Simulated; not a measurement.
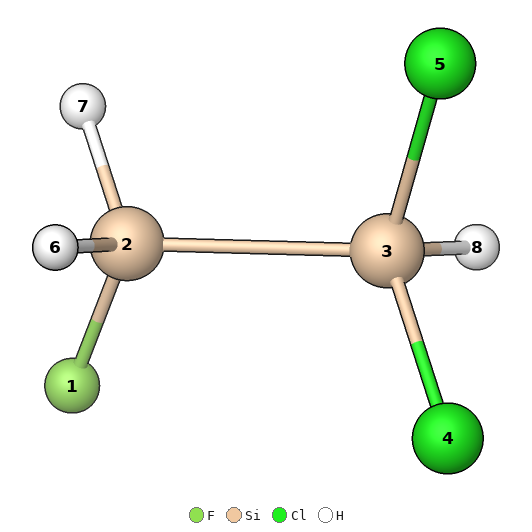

Numbered structure. The computed structure is the end point of a PBE0-D4/def2-TZVP optimisation.

Which atoms are bonded, and how long are the bonds?

| bond | length (Å) | order |
| --- | --- | --- |
| F1–Si2 | 1.602 | single |
| Si2–Si3 | 2.343 | single |
| Si2–H6 | 1.483 | single |
| Si2–H7 | 1.485 | single |
| Si3–Cl4 | 2.048 | single |
| Si3–Cl5 | 2.054 | single |
| Si3–H8 | 1.480 | single |

Time and hardware: the PBE0-D4/def2-TZVP relaxation behind this (8 atoms in its input) needed 28 s (wall time) on 4 threads of Intel Xeon at 2.6 GHz. The host was shared, and the program was a development build.
